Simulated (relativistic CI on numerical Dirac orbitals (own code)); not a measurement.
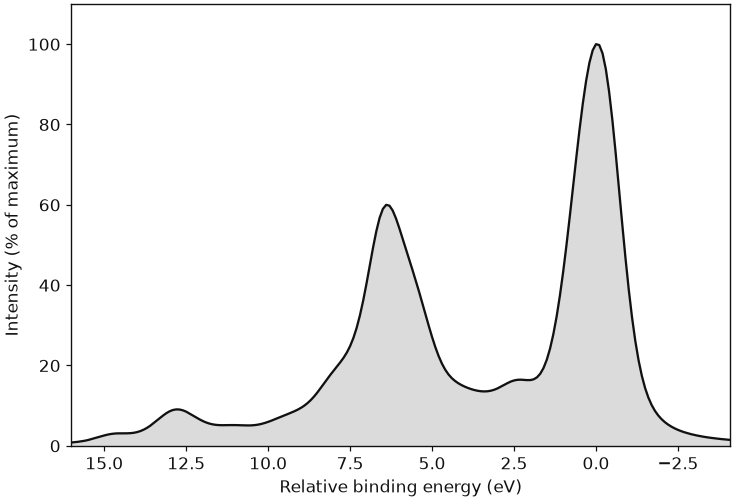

2p photoemission of nominal Ti³⁺ (d¹) with Δ = 4.6, U_dd = 4.2, U_pd = 4.7, 10Dq = −0.35 (ligand 0), V(eg) = 0.82, V(t2g) = −1.4 eV, final-state hopping scaled by 1. Charge-transfer multiplet model of a cubic metal–ligand cluster, up to 2 ligand holes (L), atomic integrals computed for Dirac–Coulomb–Breit ions and scaled by 0.8, 300 K, Voigt broadening (Lorentzian 0.6 eV, Gaussian 0.8 eV). Energies are counted from the highest peak in the lower part of the range.

Q: Describe the spectrum and the ground state.

A: The main maxima lie at 0.0 eV (100), 6.4 eV (60) and 12.8 eV (9), heights in % of the largest. The ground state is 67 % d¹, 30 % d²L and 3 % d³L², with 1.36 d electrons and S = 0.50.
